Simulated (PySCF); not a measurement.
Run report: C$_{3}$H$_{9}$Al, geometry relaxation

The run: geometry relaxation of C$_{3}$H$_{9}$Al. Method and program: PBE0-D3(BJ)/def2-SVP geometry optimisation, gas phase (PySCF 2.14.0).

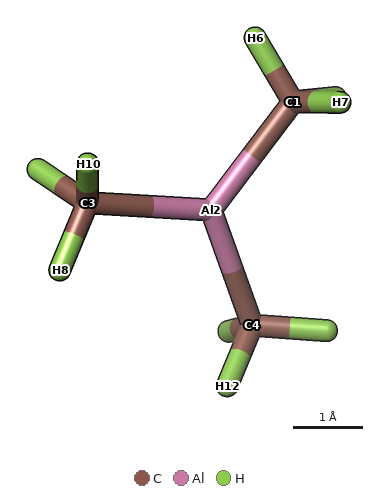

*The starting structure (stick view, seen at a tilt; atoms are numbered from 1 in the order of the input). Sticks mark near contacts.*

Bond lengths as drawn: Al–C 1.99 to 2.00 Å and C–H 1.10 Å.

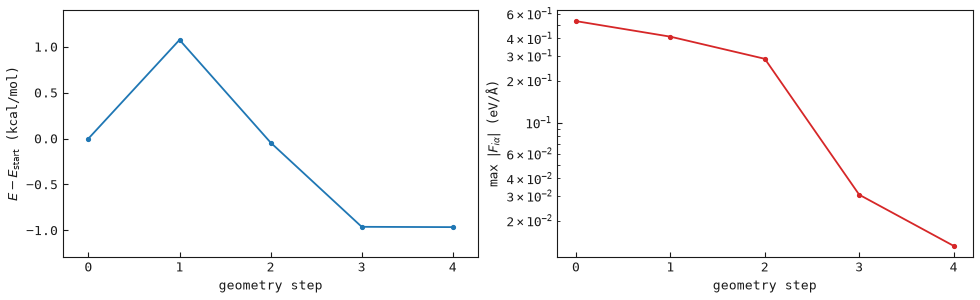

*Progress of the relaxation, step by step (steps are counted from 0).*

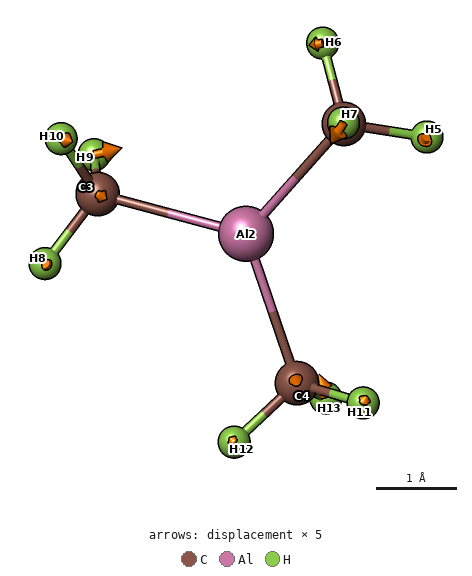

*The starting structure with the displacements as orange arrows, magnified 5 times (ball-and-stick view, seen at a tilt). The two geometries are laid on each other by the best rigid fit.*

After 4 geometry steps the energy has fallen by 0.97 kcal/mol. Largest force component: 0.53 eV/Å at the start, 0.013 eV/Å at the end. The atom that moves furthest after the best rigid fit is H9 (0.077 Å). Largest moves by element: H 0.077 Å, C 0.046 Å, Al 0.011 Å. Distances before and after: Al2–C4 1.995 → 1.963 Å, Al2–C3 1.995 → 1.963 Å, C1–H7 1.095 → 1.106 Å, C1–H5 1.095 → 1.103 Å. Among the angles that change: Al2–C1–H7 112.7° → 109.8°. (Atoms are counted from 1 in the order of the input.)

The input that produced these results follows, with the program's output.

**Input file**
```
{"job": {"xc": "PBE0", "basis": "def2-SVP", "d3": "d3bj", "grid": 2, "kind": "geom"}, "charge": 0, "multiplicity": 1}
C      1.304637     1.489747    -0.239927
Al    -0.001828     0.000192    -0.005528
C      0.491170    -1.855574    -0.546288
C     -1.797960     0.365256     0.783095
H      1.222814     2.242042     0.551973
H      2.341398     1.136454    -0.236890
H      1.167975     2.027863    -1.184200
H     -0.387396    -2.491917    -0.697306
H      1.111544    -2.360606     0.201650
H      1.065316    -1.878113    -1.478869
H     -2.102735     1.409301     0.652221
H     -2.584438    -0.254777     0.339677
H     -1.830496     0.170133     1.860390
```

The first line tells a small driver script what to run in PySCF; the rest is the geometry in Å.

Launched with:
```bash
OMP_NUM_THREADS=1 python <driver script> task.json out
```

**The program's output**
```
step   0  E = -361.75431502  max force = 0.010336
step   1  E = -361.75260023  max force = 0.008005
step   2  E = -361.75438439  max force = 0.005562
step   3  E = -361.75584773  max force = 0.000595
step   4  E = -361.75585292  max force = 0.000257
optimisation converged
```

**Trajectory as extended XYZ (Å, eV, eV/Å), 5 frames, from step=0 to step=4**
```
13
Properties=species:S:1:pos:R:3:forces:R:3 step=0 energy=-9843.83631
C     1.3046    1.4897   -0.2399   -0.2907  -0.4768   0.1923
Al   -0.0018    0.0002   -0.0055    0.0061  -0.0057   0.0319
C     0.4912   -1.8556   -0.5463   -0.2577   0.5315   0.0480
C    -1.7980    0.3653    0.7831    0.4714  -0.0271  -0.3613
H     1.2228    2.2420    0.5520   -0.0999   0.1692   0.2071
H     2.3414    1.1364   -0.2369    0.2287  -0.1490  -0.0252
H     1.1680    2.0279   -1.1842   -0.1241   0.0939  -0.2940
H    -0.3874   -2.4919   -0.6973   -0.2410  -0.1092   0.0011
H     1.1115   -2.3606    0.2016    0.1922  -0.0596   0.2736
H     1.0653   -1.8781   -1.4789    0.1741   0.0695  -0.2220
H    -2.1027    1.4093    0.6522   -0.0083   0.2647  -0.0329
H    -2.5844   -0.2548    0.3397   -0.1394  -0.2108  -0.1309
H    -1.8305    0.1701    1.8604    0.0885  -0.0905   0.3124
13
Properties=species:S:1:pos:R:3:forces:R:3 step=1 energy=-9843.78965
C     1.8044    0.5316   -0.5379   -0.1205   0.4116   0.0765
Al   -0.0097    0.0016   -0.0080    0.0062  -0.0083  -0.0090
C    -0.5605   -1.8754   -0.1725    0.4038  -0.0694  -0.0926
C    -1.2539    1.3451    0.6992   -0.2825  -0.3364   0.0703
H     2.0570    1.3862    0.1191    0.1433  -0.0460  -0.0851
H     2.6446   -0.1756   -0.5168   -0.0907  -0.1742   0.0512
H     1.7689    0.9572   -1.5595   -0.0009  -0.0268   0.0176
H    -1.6169   -2.1733   -0.2024   -0.0985   0.1756   0.0230
H    -0.0817   -2.4553    0.6402   -0.0284   0.0041  -0.0207
H    -0.0742   -2.2351   -1.1000   -0.1012  -0.1096   0.0453
H    -1.1714    2.4066    0.4293    0.1673   0.0049  -0.1105
H    -2.2604    0.9913    0.4042   -0.0177   0.1637   0.0634
H    -1.2449    1.2938    1.8054    0.0200   0.0107  -0.0295
13
Properties=species:S:1:pos:R:3:forces:R:3 step=2 energy=-9843.83820
C     1.7974    0.5520   -0.5330   -0.0317   0.2860   0.0652
Al   -0.0097    0.0015   -0.0087    0.0041   0.0022  -0.0031
C    -0.5396   -1.8780   -0.1769    0.2497  -0.0940  -0.0937
C    -1.2678    1.3274    0.7001   -0.2292  -0.1892   0.0345
H     2.0895    1.3978    0.1161    0.0853  -0.0267  -0.0525
H     2.6090   -0.1898   -0.5090   -0.0727  -0.1136   0.0153
H     1.7689    0.9673   -1.5581    0.0084  -0.0258   0.0010
H    -1.6082   -2.1360   -0.1914   -0.0519   0.1181   0.0325
H    -0.0718   -2.4623    0.6378   -0.0287  -0.0018  -0.0030
H    -0.0827   -2.2647   -1.1068   -0.0627  -0.0687   0.0281
H    -1.1441    2.3822    0.4144    0.1226  -0.0039  -0.0549
H    -2.2870    1.0130    0.4103   -0.0101   0.0967   0.0405
H    -1.2525    1.2884    1.8058    0.0169   0.0209  -0.0099
13
Properties=species:S:1:pos:R:3:forces:R:3 step=3 energy=-9843.87802
C     1.7896    0.5948   -0.5229   -0.0102   0.0198   0.0192
Al   -0.0111    0.0027   -0.0107   -0.0024  -0.0006   0.0035
C    -0.4987   -1.8908   -0.1897    0.0220   0.0002  -0.0306
C    -1.3023    1.2984    0.7025   -0.0100  -0.0176  -0.0122
H     2.1586    1.4199    0.1090   -0.0021  -0.0074   0.0079
H     2.5363   -0.2152   -0.5002    0.0020  -0.0021  -0.0096
H     1.7759    0.9863   -1.5566    0.0021  -0.0112  -0.0150
H    -1.5855   -2.0687   -0.1677   -0.0026  -0.0065   0.0108
H    -0.0559   -2.4808    0.6331   -0.0090   0.0041   0.0206
H    -0.0999   -2.3303   -1.1201   -0.0087   0.0082  -0.0033
H    -1.0903    2.3349    0.3939    0.0038   0.0040   0.0086
H    -2.3424    1.0629    0.4225    0.0047  -0.0019  -0.0104
H    -1.2730    1.2847    1.8075    0.0104   0.0110   0.0107
13
Properties=species:S:1:pos:R:3:forces:R:3 step=4 energy=-9843.87816
C     1.7887    0.5957   -0.5223   -0.0009   0.0078   0.0037
Al   -0.0112    0.0026   -0.0110   -0.0016  -0.0017   0.0016
C    -0.4978   -1.8907   -0.1905    0.0066  -0.0029  -0.0132
C    -1.3023    1.2975    0.7021   -0.0039  -0.0032   0.0006
H     2.1585    1.4195    0.1107   -0.0010  -0.0031   0.0018
H     2.5347   -0.2151   -0.5011    0.0020  -0.0005  -0.0037
H     1.7754    0.9861   -1.5568    0.0008  -0.0041  -0.0019
H    -1.5848   -2.0686   -0.1660   -0.0008  -0.0034   0.0046
H    -0.0558   -2.4793    0.6341   -0.0027   0.0040   0.0056
H    -0.1008   -2.3306   -1.1213   -0.0035   0.0019   0.0010
H    -1.0886    2.3340    0.3946    0.0008   0.0020   0.0030
H    -2.3422    1.0629    0.4205    0.0024  -0.0006  -0.0032
H    -1.2724    1.2848    1.8075    0.0019   0.0038   0.0002
```

**Summary**

| quantity | value |
| --- | --- |
| outcome | converged |
| total energy | −361.755853 hartree |
| dipole moment | 0.01 D |
| point group | C1 |
| hardware | 1 CPU thread, shared host |
| wall time | 39 s |
| peak memory | 0.54 GiB |

Hardware used: one thread of Arm Neoverse N1. The machine was shared with other jobs.
